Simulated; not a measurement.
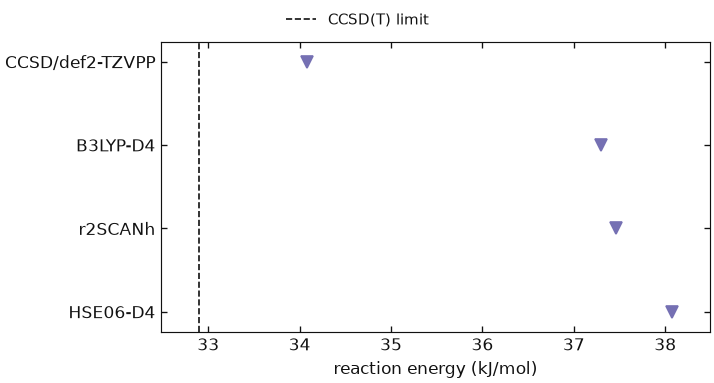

Electronic reaction energy of BSiNH₄F₂ (BN[SiH](F)F) + C₂H₈BN (BNCC) → C₂H₉B₂N (BN(B)CC) + SiNH₃F₂ (N[SiH](F)F) (SMILES in brackets) at several levels (functionals in def2-TZVPP unless a basis is named), isolated molecules at PBE0-D4 triple-zeta geometries, minima by their frequencies, no zero-point or thermal terms. The line is frozen-core CCSD(T) at the basis limit (MP2 extrapolated from triple and quadruple zeta, plus CCSD(T) less MP2 in a smaller set). No dispersion term is added to r2SCANh. The distance of CCSD/def2-TZVPP to the limit includes basis error.

> What do zero-point energy and temperature add?

Zero-point change −4.6 kJ/mol; at 298.15 K and 1 bar the CCSD(T) limit plus thermal terms gives an enthalpy of reaction of 29.0 and a free energy of 29.3 kJ/mol (harmonic PBE0-D4 modes, ideal gas).

> Give the values.

| level | kJ/mol | less CCSD(T) limit |
| --- | --- | --- |
| CCSD/def2-TZVPP | 34.1 | 1.2 |
| B3LYP-D4 | 37.3 | 4.4 |
| r2SCANh | 37.5 | 4.6 |
| HSE06-D4 | 38.1 | 5.2 |
| CCSD(T) limit | 32.9 | 0.0 |

Known limits of this run: one conformer of each flexible molecule.
